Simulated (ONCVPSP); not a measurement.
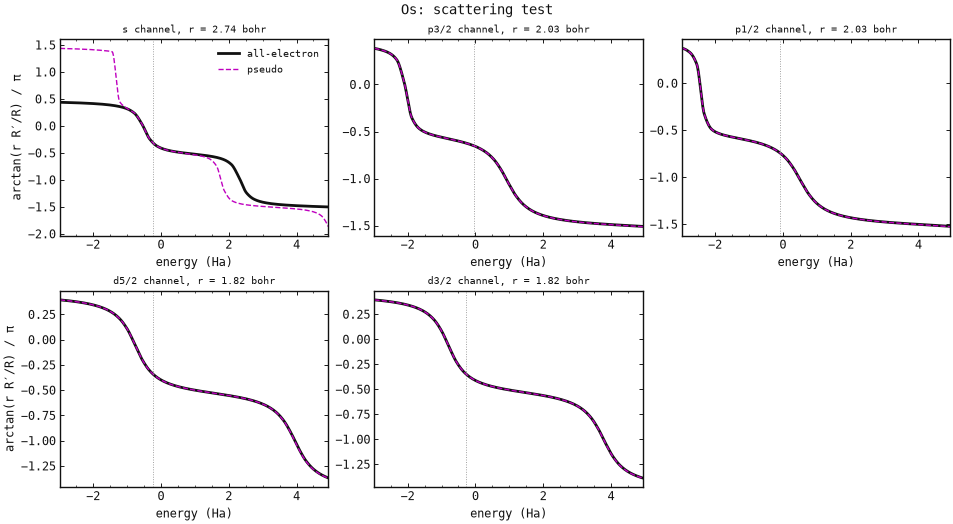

Unwrapped phase arctan(r R′/R) in units of π against energy, all-electron (solid) and pseudo (dashed); the pseudo phase is matched to the all-electron one at the reference energy. Here R(r) is the radial function. A near-vertical step is a level narrower than the spacing of the points behind the curves. The dotted line marks the reference energy of the channel.

ONCVPSP 4.0.1 input (lines: element, Z, core and valence counts, functional; n l f; lmax; l rc ep ncon nbas qcut; lloc lpopt rc5 dvloc0; l nproj debl; icmod fcfact rcfact), BLYP, fully relativistic:

```
  Os 76.00   11    4  -106131      upf
    1    0    2.00
    2    0    2.00
    2    1    6.00
    3    0    2.00
    3    1    6.00
    3    2   10.00
    4    0    2.00
    4    1    6.00
    4    2   10.00
    4    3   14.00
    5    0    2.00
    5    1    6.00
    5    2    6.00
    6    0    1.50
    6    1    0.50
    2
    0    2.70    0.00    3    7    2.40
    1    2.00    0.00    4    7    7.40
    2    1.80    0.00    4    9    5.80
    4    5    1.50    4.00
    0    1    3.10
    1    2    1.60
    2    2    1.10
    1    0.50    0.00
```

Question: Give the range of good agreement (0.05 rad in phase) for each channel.

Answer: s: between about -1.1 and 1.1 Ha; p3/2: over the whole range drawn; p1/2: over the whole range drawn; d5/2: over the whole range drawn; d3/2: over the whole range drawn.

Question: Does the potential have spurious states?

Answer: Going away from the reference energies, the phases part by more than π/2 in: s at about 1.8 Ha (above its reference energy, pseudo phase lower); s at about -1.3 Ha (below its reference energy, pseudo phase higher, at the flagged ghost). Such a step is either a state that only one of the two atoms has or an ordinary level shifted in energy. The separate test gives: GHOST(-) flagged for s at -33.5 eV; no localised positive-energy state flagged.

Cost: the ONCVPSP run behind this needed 9.9 s of wall time on one thread (processor not recorded).
